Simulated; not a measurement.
Run report: BSiH$_{5}$O$_{2}$F$_{2}$, molecular dynamics (part 1 of 4)

- system: BSiH$_{5}$O$_{2}$F$_{2}$
- method: RKS PBE-D4/def2-SVP

It belongs to a series of runs on one base structure; here: dynamics from the highest image of the converged band. Figures and captions count atoms from 1; the log counts them from 0 in places.

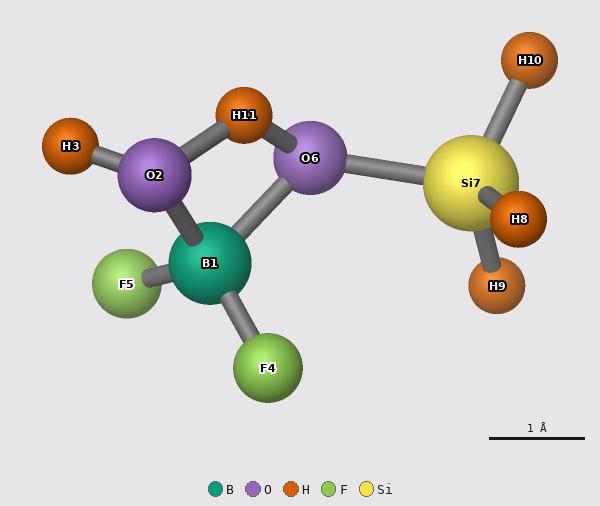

Figure 1. The starting structure (ball-and-stick view, seen at a tilt; atoms are numbered from 1 in the order of the input).

### Input
```yaml
crystal:
  periodic: [false, false, false]
  atoms:
    - { symbol: B, position_ang: [0.085793, 0.222675, 0.376997] }
    - { symbol: O, position_ang: [-0.793676, -0.680151, 1.273486] }
    - { symbol: H, position_ang: [-1.606957, -0.931642, 0.794511] }
    - { symbol: F, position_ang: [1.40937, -0.102337, 0.428155] }
    - { symbol: F, position_ang: [-0.44714, 0.392018, -0.865115] }
    - { symbol: O, position_ang: [-0.22767, 1.436316, 1.330356] }
    - { symbol: Si, position_ang: [0.978087, 2.406325, 2.073828] }
    - { symbol: H, position_ang: [1.819331, 1.587505, 3.007529] }
    - { symbol: H, position_ang: [1.808982, 3.00972, 0.985223] }
    - { symbol: H, position_ang: [0.244008, 3.465071, 2.840685] }
    - { symbol: H, position_ang: [-0.835629, 0.485402, 1.76614] }
basis:
  gaussian: { orbitals: def2-SVP }
hamiltonian:
  xc: pbe
  dispersion: d4
md:
  timestep: 0.5
  n_steps: 200
  ensemble: nve
  temperature: 300.0
  initial_velocities: maxwell_boltzmann
  seed: 4181
```

Machine: 4 threads of Intel Xeon @ 2.50GHz (Skylake/Cascade Lake), 16 GiB of memory available, shared host.

Launch command:
```bash
dft run input.yaml --threads 4 --pin off --max-ram 5120MiB --backend cpu --events-out ev --progress --plain --runs-dir out
```

### Log
```
Engine: dft, x86_64-unknown-linux-gnu
Functional definition: PBE
  parameter kappa = 0.804
  parameter beta = 0.06672455060314922
  exchange = pbe_x(kappa = kappa, mu = beta*pi^2/3)
  correlation = pbe_c(beta = beta)
1222 factors; their error is unknown
mean field evaluation 1: about -18135.3732 eV, gradient 6.9e1 eV
mean field evaluation 2: about -18116.8403 eV, gradient 1.2e2 eV
mean field evaluation 4: about -18143.0740 eV, gradient 7.9e0 eV
mean field evaluation 8: about -18143.1690 eV, gradient 1.3e-1 eV
mean field evaluation 16: about -18143.1010 eV, gradient 3.7e-4 eV
mean field -18143.10096507 eV, -666.7466626308 hartree, gradient 4.9e-5 eV, S^2 0.000000; 0 other end points of the search recorded, 0 dependent functions left out
the calculation of the forces begins
reference -18143.10100105 eV, -666.7466639531 hartree; 29, 29 occupied and 84, 84 virtual orbitals, 1222 factors
md step     0: t =     0.00 fs  T =   300.0 K  F+E_penalty+E_count = -18143.30986929 eV  E_kin = 0.349002 eV  conserved = -18142.96086729 eV  (27 SCF iters)
these checks for a lower state are left out or cut short: starts, cluster_reference, orbital_swaps, neighbouring_geometries, increment
1222 factors; their error is unknown
mean field -18143.09766442 eV, -666.7465413343 hartree, gradient 2.0e-5 eV, S^2 0.000000; 0 other end points of the search recorded, 0 dependent functions left out
the calculation of the forces begins
reference -18143.09770040 eV, -666.7465426565 hartree; 29, 29 occupied and 84, 84 virtual orbitals, 1222 factors
md step     1: t =     0.50 fs  T =   297.1 K  F+E_penalty+E_count = -18143.30649192 eV  E_kin = 0.345652 eV  conserved = -18142.96083975 eV  (30 SCF iters, 3 dispersion substeps)
[... from here on the SCF iterations and repeated set-up lines of each step are left out, up to the last step ...]
md step     2: t =     1.00 fs  T =   289.2 K  F+E_penalty+E_count = -18143.29722872 eV  E_kin = 0.336458 eV  conserved = -18142.96077023 eV  (30 SCF iters, 3 dispersion substeps)
md step     3: t =     1.50 fs  T =   277.2 K  F+E_penalty+E_count = -18143.28317772 eV  E_kin = 0.322506 eV  conserved = -18142.96067217 eV  (30 SCF iters, 3 dispersion substeps)
md step     4: t =     2.00 fs  T =   262.5 K  F+E_penalty+E_count = -18143.26589230 eV  E_kin = 0.305330 eV  conserved = -18142.96056183 eV  (30 SCF iters, 3 dispersion substeps)
md step     5: t =     2.50 fs  T =   246.4 K  F+E_penalty+E_count = -18143.24714754 eV  E_kin = 0.286695 eV  conserved = -18142.96045211 eV  (30 SCF iters, 3 dispersion substeps)
md step     6: t =     3.00 fs  T =   230.7 K  F+E_penalty+E_count = -18143.22872679 eV  E_kin = 0.268373 eV  conserved = -18142.96035379 eV  (30 SCF iters, 3 dispersion substeps)
md step     7: t =     3.50 fs  T =   216.6 K  F+E_penalty+E_count = -18143.21224118 eV  E_kin = 0.251966 eV  conserved = -18142.96027546 eV  (30 SCF iters, 3 dispersion substeps)
md step     8: t =     4.00 fs  T =   205.2 K  F+E_penalty+E_count = -18143.19899051 eV  E_kin = 0.238769 eV  conserved = -18142.96022192 eV  (30 SCF iters, 3 dispersion substeps)
md step     9: t =     4.50 fs  T =   197.4 K  F+E_penalty+E_count = -18143.18987005 eV  E_kin = 0.229673 eV  conserved = -18142.96019731 eV  (30 SCF iters, 3 dispersion substeps)
md step    10: t =     5.00 fs  T =   193.5 K  F+E_penalty+E_count = -18143.18530764 eV  E_kin = 0.225104 eV  conserved = -18142.96020335 eV  (30 SCF iters, 3 dispersion substeps)
md step    11: t =     5.50 fs  T =   193.4 K  F+E_penalty+E_count = -18143.18523499 eV  E_kin = 0.224995 eV  conserved = -18142.96023973 eV  (30 SCF iters, 3 dispersion substeps)
md step    12: t =     6.00 fs  T =   196.7 K  F+E_penalty+E_count = -18143.18909396 eV  E_kin = 0.228790 eV  conserved = -18142.96030354 eV  (29 SCF iters, 3 dispersion substeps)
md step    13: t =     6.50 fs  T =   202.4 K  F+E_penalty+E_count = -18143.19589058 eV  E_kin = 0.235503 eV  conserved = -18142.96038796 eV  (29 SCF iters, 3 dispersion substeps)
md step    14: t =     7.00 fs  T =   209.6 K  F+E_penalty+E_count = -18143.20431246 eV  E_kin = 0.243832 eV  conserved = -18142.96048078 eV  (29 SCF iters, 3 dispersion substeps)
md step    15: t =     7.50 fs  T =   216.9 K  F+E_penalty+E_count = -18143.21292204 eV  E_kin = 0.252356 eV  conserved = -18142.96056631 eV  (29 SCF iters, 3 dispersion substeps)
md step    16: t =     8.00 fs  T =   223.3 K  F+E_penalty+E_count = -18143.22041166 eV  E_kin = 0.259786 eV  conserved = -18142.96062590 eV  (28 SCF iters, 3 dispersion substeps)
md step    17: t =     8.50 fs  T =   228.0 K  F+E_penalty+E_count = -18143.22589262 eV  E_kin = 0.265249 eV  conserved = -18142.96064409 eV  (28 SCF iters, 3 dispersion substeps)
md step    18: t =     9.00 fs  T =   230.8 K  F+E_penalty+E_count = -18143.22914692 eV  E_kin = 0.268536 eV  conserved = -18142.96061119 eV  (28 SCF iters, 3 dispersion substeps)
md step    19: t =     9.50 fs  T =   232.3 K  F+E_penalty+E_count = -18143.23077003 eV  E_kin = 0.270243 eV  conserved = -18142.96052739 eV  (28 SCF iters, 3 dispersion substeps)
md step    20: t =    10.00 fs  T =   233.6 K  F+E_penalty+E_count = -18143.23213671 eV  E_kin = 0.271727 eV  conserved = -18142.96041006 eV  (28 SCF iters, 3 dispersion substeps)
md step    21: t =    10.50 fs  T =   236.3 K  F+E_penalty+E_count = -18143.23513884 eV  E_kin = 0.274852 eV  conserved = -18142.96028721 eV  (28 SCF iters, 3 dispersion substeps)
md step    22: t =    11.00 fs  T =   242.0 K  F+E_penalty+E_count = -18143.24174069 eV  E_kin = 0.281547 eV  conserved = -18142.96019360 eV  (28 SCF iters, 3 dispersion substeps)
md step    23: t =    11.50 fs  T =   252.1 K  F+E_penalty+E_count = -18143.25344059 eV  E_kin = 0.293281 eV  conserved = -18142.96015955 eV  (28 SCF iters, 3 dispersion substeps)
md step    24: t =    12.00 fs  T =   267.0 K  F+E_penalty+E_count = -18143.27079819 eV  E_kin = 0.310596 eV  conserved = -18142.96020176 eV  (27 SCF iters, 3 dispersion substeps)
md step    25: t =    12.50 fs  T =   286.1 K  F+E_penalty+E_count = -18143.29317964 eV  E_kin = 0.332863 eV  conserved = -18142.96031621 eV  (29 SCF iters, 3 dispersion substeps)
md step    26: t =    13.00 fs  T =   308.0 K  F+E_penalty+E_count = -18143.31882346 eV  E_kin = 0.358346 eV  conserved = -18142.96047782 eV  (28 SCF iters, 3 dispersion substeps)
md step    27: t =    13.50 fs  T =   330.6 K  F+E_penalty+E_count = -18143.34523006 eV  E_kin = 0.384584 eV  conserved = -18142.96064614 eV  (28 SCF iters, 3 dispersion substeps)
md step    28: t =    14.00 fs  T =   351.6 K  F+E_penalty+E_count = -18143.36977986 eV  E_kin = 0.409001 eV  conserved = -18142.96077910 eV  (28 SCF iters, 3 dispersion substeps)
md step    29: t =    14.50 fs  T =   369.2 K  F+E_penalty+E_count = -18143.39039406 eV  E_kin = 0.429550 eV  conserved = -18142.96084376 eV  (28 SCF iters, 3 dispersion substeps)
md step    30: t =    15.00 fs  T =   382.7 K  F+E_penalty+E_count = -18143.40603567 eV  E_kin = 0.445205 eV  conserved = -18142.96083020 eV  (28 SCF iters, 3 dispersion substeps)
md step    31: t =    15.50 fs  T =   392.1 K  F+E_penalty+E_count = -18143.41685949 eV  E_kin = 0.456103 eV  conserved = -18142.96075668 eV  (28 SCF iters, 3 dispersion substeps)
md step    32: t =    16.00 fs  T =   398.2 K  F+E_penalty+E_count = -18143.42394147 eV  E_kin = 0.463280 eV  conserved = -18142.96066126 eV  (29 SCF iters, 3 dispersion substeps)
md step    33: t =    16.50 fs  T =   402.4 K  F+E_penalty+E_count = -18143.42870858 eV  E_kin = 0.468126 eV  conserved = -18142.96058223 eV  (28 SCF iters, 3 dispersion substeps)
md step    34: t =    17.00 fs  T =   405.6 K  F+E_penalty+E_count = -18143.43235887 eV  E_kin = 0.471820 eV  conserved = -18142.96053874 eV  (28 SCF iters, 3 dispersion substeps)
md step    35: t =    17.50 fs  T =   408.3 K  F+E_penalty+E_count = -18143.43556896 eV  E_kin = 0.475045 eV  conserved = -18142.96052396 eV  (28 SCF iters, 3 dispersion substeps)
md step    36: t =    18.00 fs  T =   411.0 K  F+E_penalty+E_count = -18143.43859360 eV  E_kin = 0.478079 eV  conserved = -18142.96051455 eV  (28 SCF iters, 3 dispersion substeps)
md step    37: t =    18.50 fs  T =   413.6 K  F+E_penalty+E_count = -18143.44160499 eV  E_kin = 0.481114 eV  conserved = -18142.96049058 eV  (28 SCF iters, 3 dispersion substeps)
md step    38: t =    19.00 fs  T =   416.5 K  F+E_penalty+E_count = -18143.44498870 eV  E_kin = 0.484540 eV  conserved = -18142.96044866 eV  (29 SCF iters, 3 dispersion substeps)
md step    39: t =    19.50 fs  T =   420.3 K  F+E_penalty+E_count = -18143.44939863 eV  E_kin = 0.488997 eV  conserved = -18142.96040195 eV  (28 SCF iters, 3 dispersion substeps)
md step    40: t =    20.00 fs  T =   425.7 K  F+E_penalty+E_count = -18143.45555737 eV  E_kin = 0.495185 eV  conserved = -18142.96037195 eV  (28 SCF iters, 3 dispersion substeps)
md step    41: t =    20.50 fs  T =   432.8 K  F+E_penalty+E_count = -18143.46392475 eV  E_kin = 0.503547 eV  conserved = -18142.96037799 eV  (28 SCF iters, 3 dispersion substeps)
md step    42: t =    21.00 fs  T =   441.8 K  F+E_penalty+E_count = -18143.47439623 eV  E_kin = 0.513965 eV  conserved = -18142.96043083 eV  (28 SCF iters, 3 dispersion substeps)
md step    43: t =    21.50 fs  T =   451.8 K  F+E_penalty+E_count = -18143.48614694 eV  E_kin = 0.525621 eV  conserved = -18142.96052561 eV  (28 SCF iters, 3 dispersion substeps)
md step    44: t =    22.00 fs  T =   461.6 K  F+E_penalty+E_count = -18143.49769596 eV  E_kin = 0.537050 eV  conserved = -18142.96064571 eV  (28 SCF iters, 3 dispersion substeps)
md step    45: t =    22.50 fs  T =   469.7 K  F+E_penalty+E_count = -18143.50718490 eV  E_kin = 0.546423 eV  conserved = -18142.96076187 eV  (28 SCF iters, 3 dispersion substeps)
md step    46: t =    23.00 fs  T =   474.5 K  F+E_penalty+E_count = -18143.51284235 eV  E_kin = 0.552003 eV  conserved = -18142.96083920 eV  (29 SCF iters, 3 dispersion substeps)
md step    47: t =    23.50 fs  T =   475.1 K  F+E_penalty+E_count = -18143.51352781 eV  E_kin = 0.552680 eV  conserved = -18142.96084760 eV  (28 SCF iters, 3 dispersion substeps)
md step    48: t =    24.00 fs  T =   471.4 K  F+E_penalty+E_count = -18143.50918720 eV  E_kin = 0.548410 eV  conserved = -18142.96077729 eV  (29 SCF iters, 3 dispersion substeps)
md step    49: t =    24.50 fs  T =   464.5 K  F+E_penalty+E_count = -18143.50100174 eV  E_kin = 0.540358 eV  conserved = -18142.96064419 eV  (27 SCF iters, 3 dispersion substeps)
md step    50: t =    25.00 fs  T =   456.1 K  F+E_penalty+E_count = -18143.49110043 eV  E_kin = 0.530608 eV  conserved = -18142.96049232 eV  (28 SCF iters, 3 dispersion substeps)
md step    51: t =    25.50 fs  T =   448.3 K  F+E_penalty+E_count = -18143.48187298 eV  E_kin = 0.521499 eV  conserved = -18142.96037412 eV  (29 SCF iters, 3 dispersion substeps)
md step    52: t =    26.00 fs  T =   442.6 K  F+E_penalty+E_count = -18143.47517730 eV  E_kin = 0.514854 eV  conserved = -18142.96032286 eV  (29 SCF iters, 3 dispersion substeps)
md step    53: t =    26.50 fs  T =   439.7 K  F+E_penalty+E_count = -18143.47182804 eV  E_kin = 0.511488 eV  conserved = -18142.96033974 eV  (29 SCF iters, 3 dispersion substeps)
md step    54: t =    27.00 fs  T =   439.4 K  F+E_penalty+E_count = -18143.47157444 eV  E_kin = 0.511175 eV  conserved = -18142.96039993 eV  (28 SCF iters, 3 dispersion substeps)
md step    55: t =    27.50 fs  T =   441.0 K  F+E_penalty+E_count = -18143.47347913 eV  E_kin = 0.513008 eV  conserved = -18142.96047128 eV  (28 SCF iters, 3 dispersion substeps)
md step    56: t =    28.00 fs  T =   443.4 K  F+E_penalty+E_count = -18143.47641416 eV  E_kin = 0.515883 eV  conserved = -18142.96053109 eV  (29 SCF iters, 3 dispersion substeps)
md step    57: t =    28.50 fs  T =   446.0 K  F+E_penalty+E_count = -18143.47942060 eV  E_kin = 0.518850 eV  conserved = -18142.96057058 eV  (29 SCF iters, 3 dispersion substeps)
md step    58: t =    29.00 fs  T =   448.1 K  F+E_penalty+E_count = -18143.48184598 eV  E_kin = 0.521253 eV  conserved = -18142.96059344 eV  (29 SCF iters, 3 dispersion substeps)
md step    59: t =    29.50 fs  T =   449.3 K  F+E_penalty+E_count = -18143.48329820 eV  E_kin = 0.522692 eV  conserved = -18142.96060649 eV  (28 SCF iters, 3 dispersion substeps)
md step    60: t =    30.00 fs  T =   449.5 K  F+E_penalty+E_count = -18143.48352272 eV  E_kin = 0.522905 eV  conserved = -18142.96061776 eV  (29 SCF iters, 3 dispersion substeps)
md step    61: t =    30.50 fs  T =   448.4 K  F+E_penalty+E_count = -18143.48227591 eV  E_kin = 0.521644 eV  conserved = -18142.96063148 eV  (29 SCF iters, 3 dispersion substeps)
md step    62: t =    31.00 fs  T =   445.8 K  F+E_penalty+E_count = -18143.47926232 eV  E_kin = 0.518616 eV  conserved = -18142.96064619 eV  (28 SCF iters, 3 dispersion substeps)
md step    63: t =    31.50 fs  T =   441.4 K  F+E_penalty+E_count = -18143.47417532 eV  E_kin = 0.513524 eV  conserved = -18142.96065120 eV  (27 SCF iters, 3 dispersion substeps)
md step    64: t =    32.00 fs  T =   435.2 K  F+E_penalty+E_count = -18143.46686658 eV  E_kin = 0.506236 eV  conserved = -18142.96063074 eV  (28 SCF iters, 3 dispersion substeps)
md step    65: t =    32.50 fs  T =   427.2 K  F+E_penalty+E_count = -18143.45760090 eV  E_kin = 0.497030 eV  conserved = -18142.96057068 eV  (28 SCF iters, 3 dispersion substeps)
md step    66: t =    33.00 fs  T =   418.5 K  F+E_penalty+E_count = -18143.44728042 eV  E_kin = 0.486812 eV  conserved = -18142.96046880 eV  (28 SCF iters, 3 dispersion substeps)
md step    67: t =    33.50 fs  T =   410.1 K  F+E_penalty+E_count = -18143.43746002 eV  E_kin = 0.477113 eV  conserved = -18142.96034666 eV  (28 SCF iters, 3 dispersion substeps)
md step    68: t =    34.00 fs  T =   403.8 K  F+E_penalty+E_count = -18143.43000429 eV  E_kin = 0.469759 eV  conserved = -18142.96024576 eV  (28 SCF iters, 3 dispersion substeps)
md step    69: t =    34.50 fs  T =   400.8 K  F+E_penalty+E_count = -18143.42644192 eV  E_kin = 0.466232 eV  conserved = -18142.96020966 eV  (29 SCF iters, 3 dispersion substeps)
md step    70: t =    35.00 fs  T =   401.5 K  F+E_penalty+E_count = -18143.42731459 eV  E_kin = 0.467059 eV  conserved = -18142.96025576 eV  (29 SCF iters, 3 dispersion substeps)
md step    71: t =    35.50 fs  T =   405.3 K  F+E_penalty+E_count = -18143.43191972 eV  E_kin = 0.471558 eV  conserved = -18142.96036169 eV  (29 SCF iters, 3 dispersion substeps)
md step    72: t =    36.00 fs  T =   411.0 K  F+E_penalty+E_count = -18143.43863235 eV  E_kin = 0.478151 eV  conserved = -18142.96048172 eV  (30 SCF iters, 3 dispersion substeps)
md step    73: t =    36.50 fs  T =   416.9 K  F+E_penalty+E_count = -18143.44560014 eV  E_kin = 0.485028 eV  conserved = -18142.96057250 eV  (28 SCF iters, 3 dispersion substeps)
md step    74: t =    37.00 fs  T =   421.9 K  F+E_penalty+E_count = -18143.45140596 eV  E_kin = 0.490791 eV  conserved = -18142.96061538 eV  (29 SCF iters, 3 dispersion substeps)
md step    75: t =    37.50 fs  T =   425.3 K  F+E_penalty+E_count = -18143.45537406 eV  E_kin = 0.494757 eV  conserved = -18142.96061712 eV  (30 SCF iters, 3 dispersion substeps)
md step    76: t =    38.00 fs  T =   427.1 K  F+E_penalty+E_count = -18143.45747975 eV  E_kin = 0.496881 eV  conserved = -18142.96059922 eV  (29 SCF iters, 3 dispersion substeps)
md step    77: t =    38.50 fs  T =   427.6 K  F+E_penalty+E_count = -18143.45802547 eV  E_kin = 0.497443 eV  conserved = -18142.96058253 eV  (30 SCF iters, 3 dispersion substeps)
md step    78: t =    39.00 fs  T =   427.0 K  F+E_penalty+E_count = -18143.45730668 eV  E_kin = 0.496728 eV  conserved = -18142.96057886 eV  (30 SCF iters, 3 dispersion substeps)
md step    79: t =    39.50 fs  T =   425.4 K  F+E_penalty+E_count = -18143.45541887 eV  E_kin = 0.494831 eV  conserved = -18142.96058810 eV  (29 SCF iters, 3 dispersion substeps)
md step    80: t =    40.00 fs  T =   422.6 K  F+E_penalty+E_count = -18143.45226263 eV  E_kin = 0.491665 eV  conserved = -18142.96059757 eV  (29 SCF iters, 3 dispersion substeps)
md step    81: t =    40.50 fs  T =   418.7 K  F+E_penalty+E_count = -18143.44773583 eV  E_kin = 0.487148 eV  conserved = -18142.96058809 eV  (30 SCF iters, 3 dispersion substeps)
md step    82: t =    41.00 fs  T =   413.9 K  F+E_penalty+E_count = -18143.44203362 eV  E_kin = 0.481492 eV  conserved = -18142.96054160 eV  (30 SCF iters, 3 dispersion substeps)
md step    83: t =    41.50 fs  T =   408.7 K  F+E_penalty+E_count = -18143.43592864 eV  E_kin = 0.475477 eV  conserved = -18142.96045192 eV  (30 SCF iters, 3 dispersion substeps)
md step    84: t =    42.00 fs  T =   404.5 K  F+E_penalty+E_count = -18143.43085591 eV  E_kin = 0.470520 eV  conserved = -18142.96033576 eV  (30 SCF iters, 3 dispersion substeps)
md step    85: t =    42.50 fs  T =   402.6 K  F+E_penalty+E_count = -18143.42863805 eV  E_kin = 0.468403 eV  conserved = -18142.96023480 eV  (30 SCF iters, 3 dispersion substeps)
md step    86: t =    43.00 fs  T =   404.6 K  F+E_penalty+E_count = -18143.43083166 eV  E_kin = 0.470630 eV  conserved = -18142.96020128 eV  (30 SCF iters, 3 dispersion substeps)
md step    87: t =    43.50 fs  T =   410.6 K  F+E_penalty+E_count = -18143.43793639 eV  E_kin = 0.477670 eV  conserved = -18142.96026597 eV  (29 SCF iters, 3 dispersion substeps)
md step    88: t =    44.00 fs  T =   419.9 K  F+E_penalty+E_count = -18143.44892894 eV  E_kin = 0.488513 eV  conserved = -18142.96041558 eV  (30 SCF iters, 3 dispersion substeps)
md step    89: t =    44.50 fs  T =   430.6 K  F+E_penalty+E_count = -18143.46147855 eV  E_kin = 0.500885 eV  conserved = -18142.96059356 eV  (30 SCF iters, 3 dispersion substeps)
md step    90: t =    45.00 fs  T =   440.2 K  F+E_penalty+E_count = -18143.47280787 eV  E_kin = 0.512076 eV  conserved = -18142.96073169 eV  (30 SCF iters, 3 dispersion substeps)
md step    91: t =    45.50 fs  T =   447.0 K  F+E_penalty+E_count = -18143.48073991 eV  E_kin = 0.519955 eV  conserved = -18142.96078501 eV  (30 SCF iters, 3 dispersion substeps)
md step    92: t =    46.00 fs  T =   450.1 K  F+E_penalty+E_count = -18143.48440327 eV  E_kin = 0.523654 eV  conserved = -18142.96074894 eV  (30 SCF iters, 3 dispersion substeps)
md step    93: t =    46.50 fs  T =   450.2 K  F+E_penalty+E_count = -18143.48433206 eV  E_kin = 0.523682 eV  conserved = -18142.96065011 eV  (29 SCF iters, 3 dispersion substeps)
md step    94: t =    47.00 fs  T =   448.3 K  F+E_penalty+E_count = -18143.48205628 eV  E_kin = 0.521525 eV  conserved = -18142.96053113 eV  (29 SCF iters, 3 dispersion substeps)
md step    95: t =    47.50 fs  T =   446.1 K  F+E_penalty+E_count = -18143.47944613 eV  E_kin = 0.519015 eV  conserved = -18142.96043071 eV  (29 SCF iters, 3 dispersion substeps)
md step    96: t =    48.00 fs  T =   445.0 K  F+E_penalty+E_count = -18143.47809495 eV  E_kin = 0.517720 eV  conserved = -18142.96037510 eV  (29 SCF iters, 3 dispersion substeps)
md step    97: t =    48.50 fs  T =   445.7 K  F+E_penalty+E_count = -18143.47890867 eV  E_kin = 0.518539 eV  conserved = -18142.96036993 eV  (28 SCF iters, 3 dispersion substeps)
md step    98: t =    49.00 fs  T =   448.4 K  F+E_penalty+E_count = -18143.48199272 eV  E_kin = 0.521588 eV  conserved = -18142.96040452 eV  (28 SCF iters, 3 dispersion substeps)
```
